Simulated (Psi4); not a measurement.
# C2HF3 (trifluoroethylene) at SVWN5/def2-SVPD

What is the vertical singlet–triplet gap of C2HF3 (trifluoroethylene) at SVWN5/def2-SVPD? 

The calculation is run with Psi4 1.11.

1 further run of the same task is left out (set aside as unsound or not needed).

## Step 1: The system as given

C2HF3: 6 atoms, total charge 0, spin state singlet. As SMILES, `FC=C(F)F`. The coordinates come from a PBE0-D4/def2-TZVP relaxation.

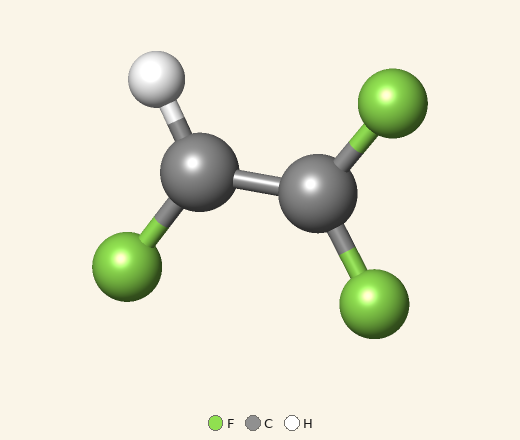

Viewed from a chosen angle; fluorine green, carbon grey, hydrogen white.

## Step 2: The energy at SVWN5/def2-SVPD

File job.in:

```
memory 1600 mb

molecule m {
  0 1
  F     -0.886000    -0.775600     1.311900
  C     -0.353300     0.181600     0.553600
  C      0.342700    -0.121300    -0.526600
  F      0.577800    -1.334100    -0.955300
  F      0.885500     0.787000    -1.303100
  H     -0.524600     1.198400     0.873400
  symmetry c1
  no_reorient
  no_com
}

set globals {
  basis                def2-SVPD
  reference            rks
  puream               true
  e_convergence        1e-09
  d_convergence        1e-08
  scf_type             pk
  dft_radial_points    99
  dft_spherical_points 590
}

e, wfn = energy("scf", dft_functional={"name": "SVWN5", "x_functionals": {"LDA_X": {}}, "c_functionals": {"LDA_C_VWN": {}}}, return_wfn=True)
oeprop(wfn, "MULLIKEN_CHARGES", "QUADRUPOLE", "LOWDIN_CHARGES", title="SCF")
```

Launch:

```
$ psi4 job.in job.out -n 1
```

job.out:

```text
[...]
  Running in c1 symmetry.
[...]
  Nuclear repulsion =  173.973934715587177
[...]
  Multiplicity = 1
[...]
  Nalpha       = 20
  Nbeta        = 20
[...]
    Number of basis functions: 117
[...]
   @RKS iter   1:  -373.30823695579585    8.75015e-02   4.72360e-03 ADIIS/DIIS
[...]
   @RKS iter  12:  -373.45619813662961   -1.21645e-11   4.73682e-09 DIIS
[...]
    Orbital Energies [Eh]
    ---------------------
    Doubly Occupied:
       1A    -24.167999     2A    -24.167118     3A    -24.142290
       4A     -9.968733     5A     -9.888037     6A     -1.197066
       7A     -1.137660     8A     -1.129009     9A     -0.721439
      10A     -0.603412    11A     -0.562022    12A     -0.540492
      13A     -0.501507    14A     -0.485674    15A     -0.430580
      16A     -0.426779    17A     -0.418525    18A     -0.398766
      19A     -0.357987    20A     -0.240273
[...]
  @RKS Final Energy:  -373.45619813662961
   => Energetics <=
    Nuclear Repulsion Energy =            173.9739347155871769
    One-Electron Energy =                -864.7157187897539643
    Two-Electron Energy =                 357.1313322323842385
    DFT Exchange-Correlation Energy =     -39.8457462948470109
    Empirical Dispersion Energy =           0.0000000000000000
    VV10 Nonlocal Energy =                  0.0000000000000000
    Total Energy =                       -373.4561981366296095
[...]
 Multipole Moments:
 ------------------------------------------------------------------------------------
     Multipole            Electronic (a.u.)      Nuclear  (a.u.)        Total (a.u.)
 ------------------------------------------------------------------------------------
 L = 1.  Multiply by 2.5417464519 to convert [e a0] to [Debye]
 Dipole X            :         -8.7486235            8.7069131           -0.0417103
 Dipole Y            :         20.0113525          -19.5475160            0.4638365
 Dipole Z            :         14.2312780          -14.1410096            0.0902684
 Magnitude           :                                                    0.4743759
 L = 2.  Multiply by 1.3450342976 to convert [e a0^2] to [Debye ang]
 Quadrupole XX       :        -87.4084668           67.3339345          -20.0745323
 Quadrupole XY       :        -15.9971705           15.1984187           -0.7987518
[...]
  Mulliken Charges: (a.u.)
   Center  Symbol    Alpha    Beta     Spin     Total
       1     F     4.69031  4.69031  0.00000 -0.38062
       2     C     2.85925  2.85925  0.00000  0.28151
       3     C     2.54518  2.54518  0.00000  0.90964
       4     F     4.69041  4.69041  0.00000 -0.38082
       5     F     4.66950  4.66950  0.00000 -0.33899
       6     H     0.54535  0.54535  0.00000 -0.09071
   Total alpha = 20.00000, Total beta = 20.00000, Total charge = -0.00000
  Lowdin Charges: (a.u.)
   Center  Symbol    Alpha    Beta     Spin     Total
[...]
```

Wall time 23 s (1 thread of Intel Xeon Platinum 8259CL at 2.50GHz (Skylake/Cascade Lake), shared host); peak memory 0.67 GiB.

## Step 3: The triplet: energy and forces at USVWN5/def2-SVPD

File job.in:

```
memory 1.6 GB

molecule geom {
  0 3
  F     -0.886000    -0.775600     1.311900
  C     -0.353300     0.181600     0.553600
  C      0.342700    -0.121300    -0.526600
  F      0.577800    -1.334100    -0.955300
  F      0.885500     0.787000    -1.303100
  H     -0.524600     1.198400     0.873400
  symmetry c1
}

set globals {
  basis def2-SVPD
  reference uks
  puream true
  e_convergence 1e-09
  d_convergence 1e-08
  scf_type pk
  dft_radial_points 99
  dft_spherical_points 590
  maxiter 200
}

energy_value, wavefunction = gradient("scf", dft_functional={"name": "SVWN5", "x_functionals": {"LDA_X": {}}, "c_functionals": {"LDA_C_VWN": {}}}, return_wfn=True)
oeprop(wavefunction, "QUADRUPOLE", "WIBERG_LOWDIN_INDICES", "MULLIKEN_CHARGES")
```

Launch:

```
$ psi4 job.in job.out -n 1
```

job.out, cut to the lines that bear on the results:

```text
[...]
  Running in c1 symmetry.
[...]
  Nuclear repulsion =  173.973934715587177
[...]
  Multiplicity = 3
[...]
  Nalpha       = 21
  Nbeta        = 19
[...]
    Number of basis functions: 117
[...]
   @UKS iter   1:  -373.12189997014497    2.73839e-01   4.70387e-03 DIIS/ADIIS
[...]
   @UKS iter  13:  -373.27653996955223   -1.23350e-11   7.82071e-09 DIIS
[...]
   @S^2 Observed:                2.002777621E+00
[...]
  @UKS Final Energy:  -373.27653996955223
   => Energetics <=
    Nuclear Repulsion Energy =            173.9739347155871769
    One-Electron Energy =                -864.4548461486793940
    Two-Electron Energy =                 357.0787605368967661
    DFT Exchange-Correlation Energy =     -39.8743890733568094
    Empirical Dispersion Energy =           0.0000000000000000
    VV10 Nonlocal Energy =                  0.0000000000000000
    Total Energy =                       -373.2765399695522319
[...]
  -Total Gradient:
     Atom            X                  Y                   Z
    ------   -----------------  -----------------  -----------------
       1       -0.008025460518    -0.002122048814     0.012134765031
       2        0.106335200293    -0.046017234198    -0.165053710531
       3       -0.106039640180     0.057221906128     0.165254891413
       4        0.002093405931     0.014382272486    -0.002377950624
       5        0.002357356995    -0.012057932583    -0.004308229857
       6        0.003275624728    -0.011413583016    -0.005644794623
[...]
 Multipole Moments:
 ------------------------------------------------------------------------------------
     Multipole            Electronic (a.u.)      Nuclear  (a.u.)        Total (a.u.)
 ------------------------------------------------------------------------------------
 L = 1.  Multiply by 2.5417464519 to convert [e a0] to [Debye]
[...]
  Mulliken Charges: (a.u.)
   Center  Symbol    Alpha    Beta     Spin     Total
       1     F     4.74223  4.61027  0.13196 -0.35250
       2     C     3.32167  2.39746  0.92421  0.28088
       3     C     2.95843  2.15296  0.80547  0.88861
       4     F     4.73483  4.64273  0.09211 -0.37756
       5     F     4.71329  4.61616  0.09714 -0.32945
       6     H     0.52955  0.58043 -0.05088 -0.10998
   Total alpha = 21.00000, Total beta = 19.00000, Total charge = -0.00000
  Wiberg Bond Indices using Orthogonal Lowdin Orbitals:
[...]
```

It took 42 s on 1 thread of Intel Xeon Platinum 8259CL at 2.50GHz (Skylake/Cascade Lake), shared host; peak memory 0.67 GiB.

## Step 4: Outcome

Level: SVWN5/def2-SVPD.

```
                                        quantity          value
                           singlet: total energy  -373.45620 Eh
                          singlet: dipole moment         1.21 D
                            singlet: HOMO energy       -6.54 eV
                            singlet: LUMO energy       -0.95 eV
                          singlet: HOMO–LUMO gap        5.59 eV
                           triplet: total energy  -373.27654 Eh
                          triplet: dipole moment         0.98 D
     triplet: HOMO energy (highest over α and β)       -1.68 eV
                                   triplet: ⟨S²⟩          2.003
               triplet: largest force on an atom    10.517 eV/Å
vertical energy of the triplet above the singlet       4.889 eV
```

In words: At this shape the triplet lies 4.89 eV (113 kcal/mol) above the singlet. Mulliken charges (singlet) run from -0.38 on F4 to +0.91 on C3; in a basis this large or diffuse they mean little.
